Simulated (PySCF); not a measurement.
# C2H4FGeN: core binding energies at several levels of theory

How much do the core binding energies of C2H4FGeN (`C#[C][Ge@@H]([NH2])[F]`) depend on the level of theory, and what does each level cost?

Programs: PySCF 2.14.0, with density-fitted response routines of our own. Each step states its level of theory. These are calculated values for one molecule in the gas phase, unless marked as measured. Atoms count from 0, in the outputs and in this text.

**1. The starting structure**

9 atoms, charge 0, multiplicity 1; geometry from: GFN2-xTB. The atoms were then displaced at random by about 0.01 Å, so the start is not that level's minimum.

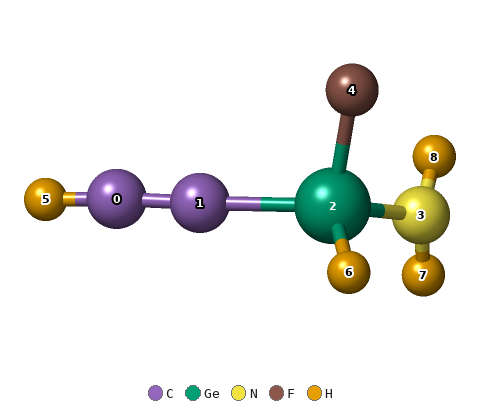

The starting geometry (carbon purple, germanium teal, nitrogen yellow, fluorine brown, hydrogen amber), atoms numbered.

**2. Geometry optimisation at PBE0-D3(BJ)/def2-SVP**

Job settings and geometry (Å):

```
{"job": {"xc": "PBE0", "basis": "def2-SVP", "d3": "d3bj", "grid": 1, "shake": 0.01, "kind": "geom"}, "charge": 0, "multiplicity": 1}
C      2.425980     0.414350    -0.584170
C      1.319280     0.311490    -0.078290
Ge    -0.434690     0.087880     0.683340
N     -1.748160    -0.304480    -0.411910
F     -0.287320    -1.370290     1.628520
H      3.356600     0.556050    -1.021050
H     -0.774690     1.168970     1.659170
H     -2.013220     0.355750    -1.137380
H     -1.785980    -1.236870    -0.771950
```

Command:

```sh
$ OMP_NUM_THREADS=1 python probes_run.py task.json out
```

One launch serves the whole session: the jobs run in the order shown.

Standard output:

```text
step   0  E = -2309.23898701  max force = 0.039645
step   1  E = -2309.24246913  max force = 0.018315
step   2  E = -2309.24327231  max force = 0.003642
step   3  E = -2309.24341426  max force = 0.002310
step   4  E = -2309.24351995  max force = 0.002322
step   5  E = -2309.24363239  max force = 0.002781
step   6  E = -2309.24375597  max force = 0.002380
step   7  E = -2309.24390150  max force = 0.003164
step   8  E = -2309.24412588  max force = 0.003881
step   9  E = -2309.24447942  max force = 0.004120
step  10  E = -2309.24492578  max force = 0.003411
step  11  E = -2309.24544314  max force = 0.002724
step  12  E = -2309.24567599  max force = 0.002378
step  13  E = -2309.24578379  max force = 0.001308
step  14  E = -2309.24581444  max force = 0.001019
step  15  E = -2309.24584272  max force = 0.000974
step  16  E = -2309.24588731  max force = 0.001360
step  17  E = -2309.24632005  max force = 0.004124
step  18  E = -2309.20068999  max force = 0.059601
step  19  E = -2309.24164515  max force = 0.015919
step  20  E = -2309.24623803  max force = 0.008050
step  21  E = -2309.24709235  max force = 0.004178
step  22  E = -2309.24761997  max force = 0.001701
step  23  E = -2309.24772822  max force = 0.001729
step  24  E = -2309.24774870  max force = 0.002183
step  25  E = -2309.24782627  max force = 0.000559
step  26  E = -2309.24783221  max force = 0.000299
optimisation converged
```

Run time: 2.2 min. Hardware: 1 thread of Arm Neoverse V1, shared host; peak memory 0.45 GiB.

Relaxation path: (the energy doesn't fall at every step)

| step | energy from step 0 (eV) | largest force component (eV/Å) |
| --- | --- | --- |
| 0 | 0.0000 | 2.0386 |
| 1 | -0.0948 | 0.9418 |
| 2 | -0.1166 | 0.1873 |
| 3 | -0.1205 | 0.1188 |
| 4 | -0.1233 | 0.1194 |
| 5 | -0.1264 | 0.1430 |
| 6 | -0.1298 | 0.1224 |
| 7 | -0.1337 | 0.1627 |
| 8 | -0.1398 | 0.1996 |
| 9 | -0.1495 | 0.2119 |
| 10 | -0.1616 | 0.1754 |
| 11 | -0.1757 | 0.1401 |
| 12 | -0.1820 | 0.1223 |
| 13 | -0.1849 | 0.0673 |
| 14 | -0.1858 | 0.0524 |
| 15 | -0.1866 | 0.0501 |
| 16 | -0.1878 | 0.0699 |
| 17 | -0.1995 | 0.2121 |
| 18 | 1.0421 | 3.0648 |
| 19 | -0.0723 | 0.8186 |
| 20 | -0.1973 | 0.4139 |
| 21 | -0.2206 | 0.2148 |
| 22 | -0.2349 | 0.0875 |
| 23 | -0.2379 | 0.0889 |
| 24 | -0.2384 | 0.1123 |
| 25 | -0.2405 | 0.0287 |
| 26 | -0.2407 | 0.0154 |

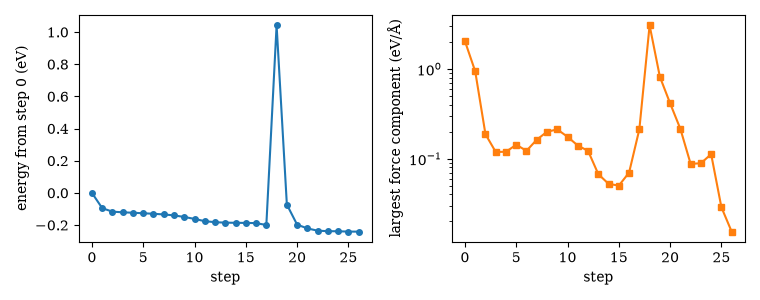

Energy and force, step by step.

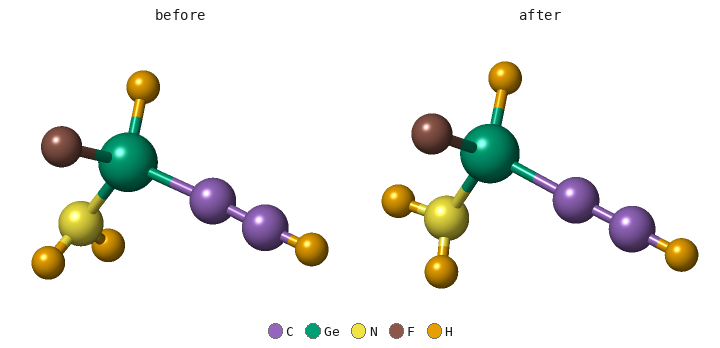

Before and after, at one scale.

Close pairs (by a distance rule), those that changed most:

```
  bond  before (Å)  after (Å)  change (Å)
Ge2–N3       1.755      1.803      +0.049
 C0–H5       1.038      1.076      +0.038
C1–Ge2       1.925      1.892      -0.034
Ge2–H6       1.496      1.527      +0.031
 N3–H8       1.000      1.016      +0.015
 C0–C1       1.221      1.215      -0.006
Ge2–F4       1.744      1.749      +0.005
 N3–H7       1.016      1.015      -0.001
```

The final coordinates are the input of the step that follows.

```
                         at the end point                value
  point group (found at 0.08 Å tolerance)                   C1
rotational constants (GHz, main isotopes)  5.284, 2.573, 1.992
                        dipole moment (D)                 1.82
```

**3. X-ray photoelectron lines: SCAN, X2C**

Job settings and geometry (Å):

```
{"job": {"kind": "xps"}, "charge": 0, "multiplicity": 1}
C      2.284804     0.610616    -0.845051
C      1.258600     0.380024    -0.236047
Ge    -0.331986     0.052028     0.733667
N     -1.647824    -0.279435    -0.454163
F     -0.002093    -1.340255     1.739623
H      3.192449     0.810165    -1.387534
H     -0.720115     1.171768     1.695884
H     -2.562122    -0.502154    -0.072794
H     -1.413187    -0.919574    -1.206867
```

With the program's defaults for keys left out, this is: delta-SCF UKS SCAN, pcX-2 on the ionised atom, pcseg-1 elsewhere, spin-free X2C.

Standard output:

```text
ground state, core basis on atom 0 (C), 134 functions
  cycle   1  E = -2327.05608672  |g| = 7.61e-01
  cycle   2  E = -2326.83208937  |g| = 1.33e+00
  cycle   3  E = -2327.16738043  |g| = 1.97e-01
  cycle   4  E = -2327.17478131  |g| = 5.72e-02
  cycle   5  E = -2327.17527694  |g| = 3.25e-02
  cycle   6  E = -2327.17551174  |g| = 1.29e-02
  cycle   7  E = -2327.17554940  |g| = 5.16e-03
  cycle   8  E = -2327.17555710  |g| = 7.17e-04
  cycle   9  E = -2327.17555754  |g| = 1.05e-04
  E(ground) = -2327.30862047 Eh
hole in C 1s of atom 0
  cycle   1  E = -2315.90921042  |g| = 1.50e+00
  cycle   2  E = -2311.79063651  |g| = 2.71e+00
  cycle   3  E = -2315.89170523  |g| = 1.07e+00
  cycle   4  E = -2316.24208334  |g| = 7.08e-01
  cycle   5  E = -2316.41679688  |g| = 3.78e-01
  cycle   6  E = -2316.47881902  |g| = 9.68e-02
  cycle   7  E = -2316.48379506  |g| = 4.19e-02
  cycle   8  E = -2316.48476817  |g| = 2.63e-02
  cycle   9  E = -2316.48524285  |g| = 1.21e-02
  cycle  10  E = -2316.48547782  |g| = 6.93e-03
  cycle  11  E = -2316.48563946  |g| = 3.24e-03
  cycle  12  E = -2316.48566976  |g| = 1.55e-03
  cycle  13  E = -2316.48566903  |g| = 5.06e-04
  cycle  14  E = -2316.48566946  |g| = 1.17e-04
  E(ion) = -2316.61770510 Eh   <S^2> = 0.8639   hole on atom = 1.000   binding energy = 290.915 eV
ground state, core basis on atom 1 (C), 134 functions
  cycle   1  E = -2327.17695918  |g| = 6.56e-02
  cycle   2  E = -2327.17475063  |g| = 9.72e-02
  cycle   3  E = -2327.17659950  |g| = 4.96e-02
  cycle   4  E = -2327.17725672  |g| = 6.16e-03
  cycle   5  E = -2327.17726642  |g| = 1.70e-03
  cycle   6  E = -2327.17726729  |g| = 2.98e-04
  E(ground) = -2327.31040453 Eh
hole in C 1s of atom 1
  cycle   1  E = -2315.92005737  |g| = 1.51e+00
  cycle   2  E = -2313.34934747  |g| = 2.30e+00
  cycle   3  E = -2316.05681930  |g| = 9.15e-01
  cycle   4  E = -2316.39336664  |g| = 4.74e-01
  cycle   5  E = -2316.45001681  |g| = 3.00e-01
  cycle   6  E = -2316.49069400  |g| = 9.11e-02
  cycle   7  E = -2316.49536851  |g| = 2.01e-02
  cycle   8  E = -2316.49589153  |g| = 1.45e-02
  cycle   9  E = -2316.49613882  |g| = 1.17e-02
  cycle  10  E = -2316.49636007  |g| = 5.80e-03
  cycle  11  E = -2316.49642631  |g| = 2.74e-03
  cycle  12  E = -2316.49643920  |g| = 9.55e-04
  cycle  13  E = -2316.49643997  |g| = 2.53e-04
  E(ion) = -2316.62822181 Eh   <S^2> = 0.8657   hole on atom = 1.000   binding energy = 290.677 eV
ground state, core basis on atom 3 (N), 134 functions
  cycle   1  E = -2327.18769832  |g| = 7.45e-02
  cycle   2  E = -2327.18736384  |g| = 4.15e-02
  cycle   3  E = -2327.18636800  |g| = 7.31e-02
  cycle   4  E = -2327.18778961  |g| = 1.05e-02
  cycle   5  E = -2327.18781208  |g| = 2.43e-03
  cycle   6  E = -2327.18781305  |g| = 5.36e-04
  cycle   7  E = -2327.18781575  |g| = 1.53e-04
  E(ground) = -2327.31839483 Eh
hole in N 1s of atom 3
  cycle   1  E = -2311.59560543  |g| = 1.86e+00
  cycle   2  E = -2310.79409511  |g| = 2.12e+00
  cycle   3  E = -2312.17482873  |g| = 5.29e-01
  cycle   4  E = -2312.13026410  |g| = 5.59e-01
  cycle   5  E = -2312.28987062  |g| = 1.42e-01
  cycle   6  E = -2312.29966253  |g| = 5.77e-02
  cycle   7  E = -2312.30090308  |g| = 2.26e-02
  cycle   8  E = -2312.30111256  |g| = 4.94e-03
  cycle   9  E = -2312.30112868  |g| = 1.15e-03
  cycle  10  E = -2312.30113085  |g| = 3.95e-04
  E(ion) = -2312.43176017 Eh   <S^2> = 0.7652   hole on atom = 1.000   binding energy = 405.086 eV
ground state, core basis on atom 4 (F), 134 functions
  cycle   1  E = -2327.21513007  |g| = 1.24e-01
  cycle   2  E = -2327.21405014  |g| = 1.01e-01
  cycle   3  E = -2327.21451861  |g| = 8.08e-02
  cycle   4  E = -2327.21546319  |g| = 1.52e-02
  cycle   5  E = -2327.21551790  |g| = 4.68e-03
  cycle   6  E = -2327.21552615  |g| = 9.15e-04
  cycle   7  E = -2327.21552289  |g| = 2.19e-04
  E(ground) = -2327.35069115 Eh
hole in F 1s of atom 4
  cycle   1  E = -2300.90507262  |g| = 2.59e+00
  cycle   2  E = -2300.67652315  |g| = 2.21e+00
  cycle   3  E = -2301.61558479  |g| = 6.44e-01
  cycle   4  E = -2301.57155918  |g| = 6.70e-01
  cycle   5  E = -2301.80689418  |g| = 1.41e-01
  cycle   6  E = -2301.81372646  |g| = 8.65e-02
  cycle   7  E = -2301.81748227  |g| = 2.29e-02
  cycle   8  E = -2301.81780986  |g| = 3.96e-03
  cycle   9  E = -2301.81781956  |g| = 1.06e-03
  cycle  10  E = -2301.81782138  |g| = 2.65e-04
  E(ion) = -2301.96052698 Eh   <S^2> = 0.7575   hole on atom = 1.000   binding energy = 690.902 eV
```

It took 22 s on 1 thread of Arm Neoverse V1, shared host; peak memory 0.45 GiB.

The holes in one table. −ε is the ground-state orbital energy:

```
     hole  stands for                 environment          ΔSCF (eV)  −ε (eV)   ⟨S²⟩
C1s on C0          C0      terminal alkyne carbon  290.91 (doubtful)    274.2  0.864
C1s on C1          C1               alkyne carbon  290.68 (doubtful)    273.9  0.866
N1s on N3          N3  nitrogen bonded to Ge, 2 H             405.09    386.1  0.765
F1s on F4          F4       fluorine bonded to Ge             690.90    665.5  0.758
```

Doubtful: the ion did not converge, its hole moved, or its ⟨S²⟩ is well above 0.75.

**4. Core-electron binding energies: B3LYP, X2C**

Settings changed since step 3:

```diff
@@ -1,2 +1,2 @@
-{"job": {"kind": "xps"}, "charge": 0, "multiplicity": 1}
+{"job": {"kind": "xps", "xc": "B3LYP"}, "charge": 0, "multiplicity": 1}
 C      2.284804     0.610616    -0.845051
```

Method: delta-SCF UKS B3LYP, pcX-2 on the ionised atom, pcseg-1 elsewhere, spin-free X2C.

Standard output:

```text
ground state, core basis on atom 0 (C), 134 functions
  cycle   1  E = -2327.24584851  |g| = 7.21e-01
  cycle   2  E = -2327.09957834  |g| = 1.17e+00
  cycle   3  E = -2327.34877057  |g| = 1.35e-01
  cycle   4  E = -2327.35210616  |g| = 4.80e-02
  cycle   5  E = -2327.35249707  |g| = 2.18e-02
  cycle   6  E = -2327.35260146  |g| = 6.80e-03
  cycle   7  E = -2327.35261654  |g| = 2.60e-03
  cycle   8  E = -2327.35261744  |g| = 1.81e-04
  E(ground) = -2327.35643637 Eh
hole in C 1s of atom 0
  cycle   1  E = -2316.08953100  |g| = 1.51e+00
  cycle   2  E = -2313.54246886  |g| = 2.33e+00
  cycle   3  E = -2316.28175042  |g| = 8.56e-01
  cycle   4  E = -2316.57662414  |g| = 4.10e-01
  cycle   5  E = -2316.62712827  |g| = 2.48e-01
  cycle   6  E = -2316.65292949  |g| = 5.84e-02
  cycle   7  E = -2316.65470427  |g| = 1.99e-02
  cycle   8  E = -2316.65492274  |g| = 9.06e-03
  cycle   9  E = -2316.65498063  |g| = 4.16e-03
  cycle  10  E = -2316.65501170  |g| = 2.25e-03
  cycle  11  E = -2316.65502914  |g| = 7.81e-04
  cycle  12  E = -2316.65502989  |g| = 1.33e-04
  E(ion) = -2316.65879950 Eh   <S^2> = 0.7874   hole on atom = 1.000   binding energy = 291.098 eV
ground state, core basis on atom 1 (C), 134 functions
  cycle   1  E = -2327.35391394  |g| = 4.58e-02
  cycle   2  E = -2327.35338820  |g| = 5.05e-02
  cycle   3  E = -2327.35375852  |g| = 3.28e-02
  cycle   4  E = -2327.35402704  |g| = 3.69e-03
  cycle   5  E = -2327.35403113  |g| = 5.23e-04
  cycle   6  E = -2327.35403200  |g| = 1.19e-04
  E(ground) = -2327.35796855 Eh
hole in C 1s of atom 1
  cycle   1  E = -2316.10168977  |g| = 1.52e+00
  cycle   2  E = -2314.38868420  |g| = 2.23e+00
  cycle   3  E = -2316.45878248  |g| = 6.55e-01
  cycle   4  E = -2316.60567528  |g| = 3.73e-01
  cycle   5  E = -2316.65764514  |g| = 1.40e-01
  cycle   6  E = -2316.66509469  |g| = 5.55e-02
  cycle   7  E = -2316.66655341  |g| = 8.25e-03
  cycle   8  E = -2316.66666519  |g| = 5.88e-03
  cycle   9  E = -2316.66671702  |g| = 4.30e-03
  cycle  10  E = -2316.66675772  |g| = 1.77e-03
  cycle  11  E = -2316.66676721  |g| = 5.85e-04
  cycle  12  E = -2316.66676574  |g| = 1.08e-04
  E(ion) = -2316.67060241 Eh   <S^2> = 0.7877   hole on atom = 1.000   binding energy = 290.818 eV
ground state, core basis on atom 3 (N), 134 functions
  cycle   1  E = -2327.36417212  |g| = 5.52e-02
  cycle   2  E = -2327.36390239  |g| = 4.05e-02
  cycle   3  E = -2327.36388029  |g| = 4.08e-02
  cycle   4  E = -2327.36427904  |g| = 8.99e-03
  cycle   5  E = -2327.36429895  |g| = 1.43e-03
  cycle   6  E = -2327.36429880  |g| = 2.76e-04
  E(ground) = -2327.36792794 Eh
hole in N 1s of atom 3
  cycle   1  E = -2311.78271641  |g| = 1.87e+00
  cycle   2  E = -2311.25375331  |g| = 2.02e+00
  cycle   3  E = -2312.42691657  |g| = 3.66e-01
  cycle   4  E = -2312.42192452  |g| = 3.46e-01
  cycle   5  E = -2312.47734776  |g| = 6.66e-02
  cycle   6  E = -2312.47925718  |g| = 2.92e-02
  cycle   7  E = -2312.47959004  |g| = 7.28e-03
  cycle   8  E = -2312.47961310  |g| = 1.85e-03
  cycle   9  E = -2312.47961771  |g| = 4.36e-04
  E(ion) = -2312.48345056 Eh   <S^2> = 0.7589   hole on atom = 1.000   binding energy = 405.027 eV
ground state, core basis on atom 4 (F), 134 functions
  cycle   1  E = -2327.39962877  |g| = 8.62e-02
  cycle   2  E = -2327.39918958  |g| = 6.63e-02
  cycle   3  E = -2327.39953591  |g| = 4.63e-02
  cycle   4  E = -2327.39987201  |g| = 5.64e-03
  cycle   5  E = -2327.39987972  |g| = 2.95e-03
  cycle   6  E = -2327.39988004  |g| = 2.41e-04
  E(ground) = -2327.40355598 Eh
hole in F 1s of atom 4
  cycle   1  E = -2301.10010655  |g| = 2.61e+00
  cycle   2  E = -2301.03997275  |g| = 2.16e+00
  cycle   3  E = -2301.92784576  |g| = 4.62e-01
  cycle   4  E = -2301.89246575  |g| = 5.03e-01
  cycle   5  E = -2302.01701895  |g| = 7.52e-02
  cycle   6  E = -2302.01915500  |g| = 3.99e-02
  cycle   7  E = -2302.01989409  |g| = 1.00e-02
  cycle   8  E = -2302.01995424  |g| = 9.74e-04
  cycle   9  E = -2302.01995656  |g| = 2.37e-04
  E(ion) = -2302.02351606 Eh   <S^2> = 0.7549   hole on atom = 1.000   binding energy = 690.626 eV
```

It took 30 s on 1 thread of Arm Neoverse V1, shared host; peak memory 0.54 GiB.

The holes in one table. −ε is the ground-state orbital energy:

| hole | stands for | environment | ΔSCF (eV) | −ε (eV) | ⟨S²⟩ |
| --- | --- | --- | --- | --- | --- |
| C1s on C0 | C0 | terminal alkyne carbon | 291.10 | 277.6 | 0.787 |
| C1s on C1 | C1 | alkyne carbon | 290.82 | 277.3 | 0.788 |
| N1s on N3 | N3 | nitrogen bonded to Ge, 2 H | 405.03 | 389.9 | 0.759 |
| F1s on F4 | F4 | fluorine bonded to Ge | 690.63 | 671.0 | 0.755 |

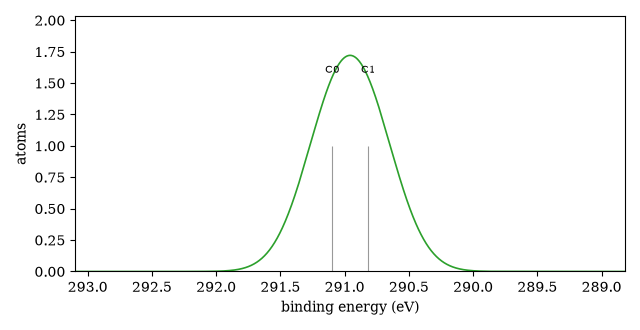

The C1s photoelectron lines, weighted by the number of atoms. Lines are broadened to a width of 0.60 eV (Gaussian).

**5. X-ray photoelectron lines: PBE0, X2C**

Settings changed since step 4:

```diff
@@ -1,2 +1,2 @@
-{"job": {"kind": "xps", "xc": "B3LYP"}, "charge": 0, "multiplicity": 1}
+{"job": {"kind": "xps", "xc": "PBE0"}, "charge": 0, "multiplicity": 1}
 C      2.284804     0.610616    -0.845051
```

With the program's defaults for keys left out, this is: delta-SCF UKS PBE0, pcX-2 on the ionised atom, pcseg-1 elsewhere, spin-free X2C.

Standard output:

```text
ground state, core basis on atom 0 (C), 134 functions
  cycle   1  E = -2326.68500832  |g| = 6.62e-01
  cycle   2  E = -2326.59727288  |g| = 9.88e-01
  cycle   3  E = -2326.77224035  |g| = 1.12e-01
  cycle   4  E = -2326.77451452  |g| = 3.98e-02
  cycle   5  E = -2326.77480398  |g| = 1.59e-02
  cycle   6  E = -2326.77486081  |g| = 5.25e-03
  cycle   7  E = -2326.77486637  |g| = 2.21e-03
  cycle   8  E = -2326.77486665  |g| = 1.49e-04
  E(ground) = -2326.77787529 Eh
hole in C 1s of atom 0
  cycle   1  E = -2315.53071482  |g| = 1.51e+00
  cycle   2  E = -2313.34087358  |g| = 2.19e+00
  cycle   3  E = -2315.75898978  |g| = 8.15e-01
  cycle   4  E = -2316.04327884  |g| = 3.33e-01
  cycle   5  E = -2316.07745111  |g| = 2.07e-01
  cycle   6  E = -2316.09534952  |g| = 4.91e-02
  cycle   7  E = -2316.09666248  |g| = 1.66e-02
  cycle   8  E = -2316.09686357  |g| = 8.35e-03
  cycle   9  E = -2316.09694386  |g| = 4.93e-03
  cycle  10  E = -2316.09701158  |g| = 2.91e-03
  cycle  11  E = -2316.09704476  |g| = 8.15e-04
  cycle  12  E = -2316.09704583  |g| = 1.28e-04
  E(ion) = -2316.10001779 Eh   <S^2> = 0.8081   hole on atom = 1.000   binding energy = 290.559 eV
ground state, core basis on atom 1 (C), 134 functions
  cycle   1  E = -2326.77687143  |g| = 6.21e-02
  cycle   2  E = -2326.77628774  |g| = 5.36e-02
  cycle   3  E = -2326.77648139  |g| = 4.60e-02
  cycle   4  E = -2326.77701571  |g| = 1.25e-03
  cycle   5  E = -2326.77701494  |g| = 2.87e-04
  E(ground) = -2326.78012051 Eh
hole in C 1s of atom 1
  cycle   1  E = -2315.54198288  |g| = 1.52e+00
  cycle   2  E = -2314.71644137  |g| = 1.88e+00
  cycle   3  E = -2315.91136525  |g| = 6.67e-01
  cycle   4  E = -2316.07570375  |g| = 2.46e-01
  cycle   5  E = -2316.10705068  |g| = 3.50e-02
  cycle   6  E = -2316.10779128  |g| = 1.81e-02
  cycle   7  E = -2316.10802387  |g| = 7.85e-03
  cycle   8  E = -2316.10818948  |g| = 4.88e-03
  cycle   9  E = -2316.10829580  |g| = 3.88e-03
  cycle  10  E = -2316.10831390  |g| = 1.28e-03
  cycle  11  E = -2316.10831561  |g| = 3.46e-04
  E(ion) = -2316.11133051 Eh   <S^2> = 0.8090   hole on atom = 1.000   binding energy = 290.313 eV
ground state, core basis on atom 3 (N), 134 functions
  cycle   1  E = -2326.78661137  |g| = 7.55e-02
  cycle   2  E = -2326.78633231  |g| = 4.35e-02
  cycle   3  E = -2326.78616688  |g| = 5.00e-02
  cycle   4  E = -2326.78677215  |g| = 9.49e-03
  cycle   5  E = -2326.78679451  |g| = 1.49e-03
  cycle   6  E = -2326.78679379  |g| = 2.44e-04
  E(ground) = -2326.78965279 Eh
hole in N 1s of atom 3
  cycle   1  E = -2311.22103165  |g| = 1.87e+00
  cycle   2  E = -2310.85408049  |g| = 1.89e+00
  cycle   3  E = -2311.87839161  |g| = 3.28e-01
  cycle   4  E = -2311.88272753  |g| = 2.80e-01
  cycle   5  E = -2311.91819790  |g| = 5.16e-02
  cycle   6  E = -2311.91931688  |g| = 2.36e-02
  cycle   7  E = -2311.91953994  |g| = 5.12e-03
  cycle   8  E = -2311.91955113  |g| = 1.77e-03
  cycle   9  E = -2311.91955395  |g| = 4.57e-04
  E(ion) = -2311.92257504 Eh   <S^2> = 0.7609   hole on atom = 1.000   binding energy = 404.554 eV
ground state, core basis on atom 4 (F), 134 functions
  cycle   1  E = -2326.82199359  |g| = 1.13e-01
  cycle   2  E = -2326.82153509  |g| = 6.76e-02
  cycle   3  E = -2326.82174705  |g| = 5.82e-02
  cycle   4  E = -2326.82231779  |g| = 5.24e-03
  cycle   5  E = -2326.82232367  |g| = 2.43e-03
  cycle   6  E = -2326.82232624  |g| = 3.44e-04
  E(ground) = -2326.82525261 Eh
hole in F 1s of atom 4
  cycle   1  E = -2300.54179204  |g| = 2.60e+00
  cycle   2  E = -2300.60250836  |g| = 2.04e+00
  cycle   3  E = -2301.39999114  |g| = 3.94e-01
  cycle   4  E = -2301.38029075  |g| = 4.11e-01
  cycle   5  E = -2301.46312457  |g| = 6.16e-02
  cycle   6  E = -2301.46469290  |g| = 2.78e-02
  cycle   7  E = -2301.46505384  |g| = 6.49e-03
  cycle   8  E = -2301.46507716  |g| = 7.89e-04
  cycle   9  E = -2301.46507771  |g| = 2.14e-04
  E(ion) = -2301.46786726 Eh   <S^2> = 0.7555   hole on atom = 1.000   binding energy = 690.010 eV
```

It took 30 s on 1 thread of Arm Neoverse V1, shared host; peak memory 0.52 GiB.

Binding energies by hole, beside the orbital energy of the ground state; the difference holds orbital relaxation and, for a density functional, its self-interaction error:

```
     hole  stands for                 environment  ΔSCF (eV)  −ε (eV)   ⟨S²⟩
C1s on C0          C0      terminal alkyne carbon     290.56    279.0  0.808
C1s on C1          C1               alkyne carbon     290.31    278.7  0.809
N1s on N3          N3  nitrogen bonded to Ge, 2 H     404.55    391.7  0.761
F1s on F4          F4       fluorine bonded to Ge     690.01    673.3  0.756
```

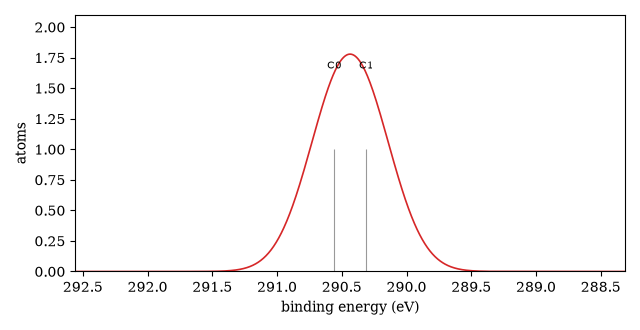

The C1s photoelectron lines, weighted by the number of atoms. Lines are broadened to a width of 0.60 eV (Gaussian).

(Part 1 of 3 ends here.)
